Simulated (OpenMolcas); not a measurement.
**A workflow on BNH4 (SMILES BN)**

Aim: a single-point energy (UHF/STO-3G), then the energy (CASSCF(2,2)/STO-3G), then the energy (CASPT2(2,2)/STO-3G), then the energy (SC-NEVPT2(2,2)/STO-3G), then a single-point energy (MRCI(2,2)/STO-3G) of BNH4. 

The results are computed with OpenMolcas 26.06.

**1. Starting point**

BNH4 has 6 atoms, charge 0, and is taken as a singlet. As SMILES, `BN`. The N2–H5 distance was set to 2.515 Å, away from the relaxed value. At this shape a bond of the SMILES string is far longer than usual.

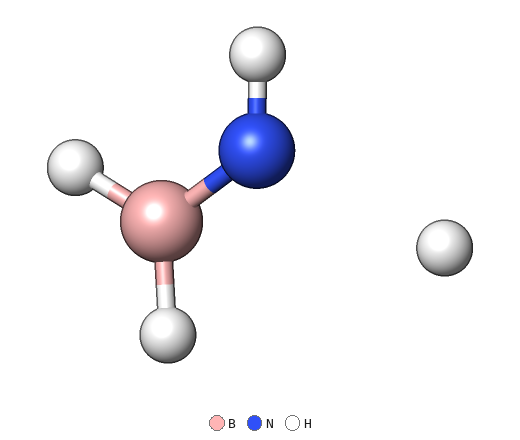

The structure, seen from a chosen angle (boron pink, nitrogen blue, hydrogen white).

**2. A single-point energy at UHF/STO-3G (run 1)**

step1.inp

```
&GATEWAY
 BasLib=$CurrDir
 Coord
 6
 angstrom
 B        0.273355      -1.634062       1.071814
 N        0.547655      -0.277062       1.108214
 H        0.627355      -2.322462       1.984914
 H       -0.310445      -2.083162       0.128214
 H       -0.121600       1.313700      -0.720800
 H        1.033555       0.166938       1.868714
 Basis=STO-3G
 Group=NoSym

&SEWARD

&SCF
 UHF
 Scramble=0.25
 PrOrbitals=1 1
```

The basis set STO-3G is read from a file made from the Basis Set Exchange's data (not shown).

Run with:

```sh
$ export MOLCAS_MEM=1860
$ pymolcas step1.inp > step1.log
```

The log of the run (excerpt; [...] marks lines left out):

```text
--- Start Module: gateway ---
[...]
--- Stop Module: gateway /rc=_RC_ALL_IS_WELL_ ---
--- Start Module: seward ---
[...]
      Basis functions           14
--- Stop Module: seward /rc=_RC_ALL_IS_WELL_ ---
--- Start Module: scf ---
[...]
       Convergence after  21 Iterations
[...]
::    Total SCF energy                                -80.2726813196
[...]
      Total spin, S                                     0.6199376573
[...]
      Total electronic charge=   16.000000
      Total            charge=   -0.000000
[...]
      Dipole Moment (debye):
      Origin of the operator (angstrom)=    0.4103   -0.8545    1.0538
                   X=  6.0071E-01               Y=  1.0534E+00               Z=  7.6154E-01           Total=  1.4319E+00
      Quadrupole Moment (debye*angstrom):
[...]
--- Stop Module: scf /rc=_RC_ALL_IS_WELL_ ---
[...]
```

It took 1.9 s on 1 thread of Arm Neoverse V1, shared host; peak memory 0.37 GiB.

**3. A single-point energy at CASSCF(2,2)/STO-3G (run 2)**

step2.input

```
>>> EXPORT MOLCAS_PRINT=2
&GATEWAY
BasLib
$CurrDir
Coord
6
angstrom
B        0.273355      -1.634062       1.071814
N        0.547655      -0.277062       1.108214
H        0.627355      -2.322462       1.984914
H       -0.310445      -2.083162       0.128214
H       -0.121600       1.313700      -0.720800
H        1.033555       0.166938       1.868714
Basis
STO-3G
Group
NoSym
&SEWARD
&RASSCF
FileOrb
$CurrDir/step1.UnaOrb
Spin
1
Nactel
2 0 0
Inactive
7
Ras2
2
OrbListing
Nothing
```

The basis set STO-3G is read from a file made from the Basis Set Exchange's data (not shown).

Run with:

```sh
$ export MOLCAS_MEM=1860
$ pymolcas step2.input > step2.log
```

The log of the run (excerpt; [...] marks lines left out):

```text
--- Start Module: gateway ---
[...]
--- Stop Module: gateway /rc=_RC_ALL_IS_WELL_ ---
--- Start Module: seward ---
[...]
      Basis functions           14
--- Stop Module: seward /rc=_RC_ALL_IS_WELL_ ---
--- Start Module: rasscf ---
[...]
      Number of active orbitals                  2
[...]
      Spin quantum number                      0.0
[...]
      Active orbitals                            2
[...]
      Number of CSFs                             3
[...]
      Number of root(s) required                 1
[...]
      Convergence after  8 iterations
[...]
      printout of CI-coefficients larger than  0.05 for root  1
      energy=     -80.274379
      conf/sym  11     Coeff  Weight
             1  20  -0.79289 0.62868
             3  02   0.60936 0.37132
      Natural orbitals and occupation numbers for root  1
      sym 1:   1.257356   0.742644
      ************************************************************************************************************************
      *                                                    Final results                                                     *
[...]
::    RASSCF root number  1 Total energy:    -80.27437871
[...]
      Total electronic charge=   16.000000
      Total            charge=   -0.000000
[...]
      Dipole Moment (debye):
      Origin of the operator (angstrom)=    0.4103   -0.8545    1.0538
                   X=  5.7929E-01               Y=  1.0067E+00               Z=  7.3764E-01           Total=  1.3759E+00
      Quadrupole Moment (debye*angstrom):
[...]
--- Stop Module: rasscf /rc=_RC_ALL_IS_WELL_ ---
[...]
```

Run time: 1.7 s. Hardware: 1 thread of Arm Neoverse V1, shared host; peak memory 0.37 GiB.

**4. The energy at CASPT2(2,2)/STO-3G (run 3)**

step3.input

```
&GATEWAY
  BasLib
  $CurrDir
  Coord
  6
  angstrom
  B        0.273355      -1.634062       1.071814
  N        0.547655      -0.277062       1.108214
  H        0.627355      -2.322462       1.984914
  H       -0.310445      -2.083162       0.128214
  H       -0.121600       1.313700      -0.720800
  H        1.033555       0.166938       1.868714
  Basis
  STO-3G
  Group
  NoSym

&SEWARD

&RASSCF
  FileOrb
  $CurrDir/step2.RasOrb
  Spin
  1
  Nactel
  2 0 0
  Inactive
  7
  Ras2
  2
  OrbListing
  Nothing

&CASPT2
  Imaginary
  0.1
  Frozen
  2
```

The basis set STO-3G is read from a file made from the Basis Set Exchange's data (not shown).

Run with:

```sh
$ export MOLCAS_MEM=1860
$ pymolcas step3.input > step3.log
```

The log of the run (excerpt; [...] marks lines left out):

```text
--- Start Module: gateway ---
[...]
--- Stop Module: gateway /rc=_RC_ALL_IS_WELL_ ---
[...]
      Basis functions           14
[...]
--- Start Module: rasscf ---
[...]
      Number of active orbitals                  2
[...]
      Spin quantum number                      0.0
[...]
      Active orbitals                            2
[...]
      Number of CSFs                             3
[...]
      Number of root(s) required                 1
[...]
      Convergence after  4 iterations
[...]
      printout of CI-coefficients larger than  0.05 for root  1
      energy=     -80.274379
      conf/sym  11     Coeff  Weight
             1  20  -0.79289 0.62868
             3  02   0.60936 0.37132
      Natural orbitals and occupation numbers for root  1
      sym 1:   1.257356   0.742644
      ************************************************************************************************************************
      *                                                    Final results                                                     *
[...]
::    RASSCF root number  1 Total energy:    -80.27437871
[...]
      Total electronic charge=   16.000000
      Total            charge=   -0.000000
[...]
      Dipole Moment (debye):
      Origin of the operator (angstrom)=    0.4103   -0.8545    1.0538
                   X=  5.7929E-01               Y=  1.0067E+00               Z=  7.3764E-01           Total=  1.3759E+00
      Quadrupole Moment (debye*angstrom):
[...]
--- Stop Module: rasscf /rc=_RC_ALL_IS_WELL_ ---
--- Start Module: caspt2 ---
[...]
 ###    WARNING: User changed nr of frozen orbitals.                         ###
 ###############################################################################
[...]
      E2 (Variational):          -0.0782311616
      Total energy:             -80.3526098724
[...]
      Reference weight:           0.96556
[...]
::    CASPT2 Root  1     Total energy:    -80.35260987
[...]
--- Stop Module: caspt2 /rc=_RC_ALL_IS_WELL_ ---
[...]
```

Run time: 1.7 s. Hardware: 1 thread of Arm Neoverse V1, shared host; peak memory 0.37 GiB.

**5. A single-point energy at SC-NEVPT2(2,2)/STO-3G (run 4)**

step4.input

```
* BH4N NEVPT2
&GATEWAY
BASLIB = $CurrDir
COORD
6
angstrom
B        0.273355      -1.634062       1.071814
N        0.547655      -0.277062       1.108214
H        0.627355      -2.322462       1.984914
H       -0.310445      -2.083162       0.128214
H       -0.121600       1.313700      -0.720800
H        1.033555       0.166938       1.868714
BASIS = STO-3G
GROUP = NoSym
&SEWARD
&RASSCF
FILEORB = $CurrDir/step2.RasOrb
SPIN = 1
NACTEL = 2 0 0
INACTIVE = 7
RAS2 = 2
ORBLISTING = Nothing
&CASPT2
SC-NEVPT2
FROZEN = 2
```

The basis set STO-3G is read from a file made from the Basis Set Exchange's data (not shown).

Run with:

```sh
$ export MOLCAS_MEM=1860
$ pymolcas step4.input > step4.log
```

The log of the run (excerpt; [...] marks lines left out):

```text
--- Start Module: gateway ---
[...]
--- Stop Module: gateway /rc=_RC_ALL_IS_WELL_ ---
[...]
      Basis functions           14
[...]
--- Start Module: rasscf ---
[...]
      Number of active orbitals                  2
[...]
      Spin quantum number                      0.0
[...]
      Active orbitals                            2
[...]
      Number of CSFs                             3
[...]
      Number of root(s) required                 1
[...]
      Convergence after  4 iterations
[...]
      printout of CI-coefficients larger than  0.05 for root  1
      energy=     -80.274379
      conf/sym  11     Coeff  Weight
             1  20  -0.79289 0.62868
             3  02   0.60936 0.37132
      Natural orbitals and occupation numbers for root  1
      sym 1:   1.257356   0.742644
      ************************************************************************************************************************
      *                                                    Final results                                                     *
[...]
::    RASSCF root number  1 Total energy:    -80.27437871
[...]
      Total electronic charge=   16.000000
      Total            charge=   -0.000000
[...]
      Dipole Moment (debye):
      Origin of the operator (angstrom)=    0.4103   -0.8545    1.0538
                   X=  5.7929E-01               Y=  1.0067E+00               Z=  7.3764E-01           Total=  1.3759E+00
      Quadrupole Moment (debye*angstrom):
[...]
--- Stop Module: rasscf /rc=_RC_ALL_IS_WELL_ ---
--- Start Module: caspt2 ---
[...]
 ###    WARNING: User changed nr of frozen orbitals.                         ###
 ###############################################################################
[...]
      E2 (Variational):          -0.0768135784
[...]
      E2 (Variational):          -0.0767110594
      Total energy:             -80.3510897702
[...]
      Reference weight:           0.96683
[...]
::    SC-NEVPT2 Root  1     Total energy:    -80.35108977
[...]
--- Stop Module: caspt2 /rc=_RC_ALL_IS_WELL_ ---
[...]
```

It took 1.7 s on 1 thread of Arm Neoverse V1, shared host; peak memory 0.37 GiB.

**6. A single-point energy at MRCI(2,2)/STO-3G (run 5)**

step5.inp

```
>>> EXPORT MOLCAS_PRINT=2

&GATEWAY
  BasLib=$CurrDir
  Coord
  6
  angstrom
  B        0.273355      -1.634062       1.071814
  N        0.547655      -0.277062       1.108214
  H        0.627355      -2.322462       1.984914
  H       -0.310445      -2.083162       0.128214
  H       -0.121600       1.313700      -0.720800
  H        1.033555       0.166938       1.868714
  Basis=STO-3G
  Group=NoSym

&SEWARD

&RASSCF
  FileOrb=$CurrDir/step2.RasOrb
  Spin=1
  Nactel=2 0 0
  Inactive=7
  Ras2=2
  OrbListing=Nothing

&MOTRA
  LumOrb
  Frozen=2

&GUGA
  Electrons=12
  Spin=1
  Inactive=5
  Active=2
  CIAll=1

&MRCI
  SDCI
```

The basis set STO-3G is read from a file made from the Basis Set Exchange's data (not shown).

Run with:

```sh
$ export MOLCAS_MEM=1860
$ pymolcas step5.inp > step5.log
```

The log of the run (excerpt; [...] marks lines left out):

```text
--- Start Module: gateway ---
[...]
--- Stop Module: gateway /rc=_RC_ALL_IS_WELL_ ---
[...]
      Basis functions           14
[...]
      Number of active orbitals                  2
[...]
      Spin quantum number                      0.0
[...]
      Active orbitals                            2
[...]
      Number of CSFs                             3
[...]
      Number of root(s) required                 1
[...]
      Convergence after  4 iterations
[...]
      printout of CI-coefficients larger than  0.05 for root  1
      energy=     -80.274379
      conf/sym  11     Coeff  Weight
             1  20  -0.79289 0.62868
             3  02   0.60936 0.37132
      Natural orbitals and occupation numbers for root  1
      sym 1:   1.257356   0.742644
      ************************************************************************************************************************
      *                                                    Final results                                                     *
[...]
::    RASSCF root number  1 Total energy:    -80.27437871
[...]
      Dipole Moment (debye):
      Origin of the operator (angstrom)=    0.4103   -0.8545    1.0538
                   X=  5.7929E-01               Y=  1.0067E+00               Z=  7.3764E-01           Total=  1.3759E+00
      Quadrupole Moment (debye*angstrom):
[...]
      *** WARNING: Default frozen orbitals is overwritten by user input.
      *** Default values:   2
[...]
--- Start Module: guga ---
[...]
--- Stop Module: guga /rc=_RC_ALL_IS_WELL_ ---
--- Start Module: mrci ---
[...]
       (But an ACPF correction will be computed)
       USE THE DEFAULT ACPF G-VALUE GFAC=  0.16666666666666666
[...]
                      CI ENERGY:   -80.37565502
[...]
                ACPF CORRECTION:    -0.00658332
[...]
      Total electronic charge=   16.000000
      Total            charge=   -0.000000
[...]
     ACPF CORRECTION:     -0.00658332
[...]
  CI State   1     Total energy:    -80.37565502     QDav:     -0.00800405     QACPF:     -0.00658332
[...]
--- Stop Module: mrci /rc=_RC_ALL_IS_WELL_ ---
[...]
```

Wall time 1.9 s (1 thread of Arm Neoverse V1, shared host); peak memory 0.37 GiB.

**7. What came out**

| quantity | value |
| --- | --- |
| run 1, UHF/STO-3G: total energy | -80.27268 Eh |
| run 1, UHF/STO-3G: dipole moment | 1.43 D |
| run 1, UHF/STO-3G: HOMO energy | -9.32 eV |
| run 1, UHF/STO-3G: LUMO energy | 5.92 eV |
| run 1, UHF/STO-3G: HOMO–LUMO gap | 15.24 eV |
| run 1, UHF/STO-3G: ⟨S²⟩ | 1.004 |
| run 2, CASSCF(2,2)/STO-3G: total energy | -80.27438 Eh |
| run 2, CASSCF(2,2)/STO-3G: dipole moment (CASSCF density) | 1.38 D |
| run 3, CASPT2(2,2)/STO-3G: total energy | -80.35261 Eh |
| run 3, CASPT2(2,2)/STO-3G: dipole moment (CASSCF density) | 1.38 D |
| run 4, SC-NEVPT2(2,2)/STO-3G: total energy | -80.35109 Eh |
| run 4, SC-NEVPT2(2,2)/STO-3G: dipole moment (CASSCF density) | 1.38 D |
| run 5, MRCI(2,2)/STO-3G: total energy | -80.37566 Eh |
| run 5, MRCI(2,2)/STO-3G: dipole moment (CASSCF density) | 1.38 D |

What this shows: ⟨S²⟩ (run 1, UHF/STO-3G) is 1.00 where a pure singlet has 0.00: the reference is spin-contaminated. Mulliken charges (run 1, UHF/STO-3G) run from -0.30 on N2 to +0.24 on B1. Mulliken charges (run 3, CASPT2(2,2)/STO-3G) of the CASSCF density run from -0.31 on N2 to +0.25 on B1.
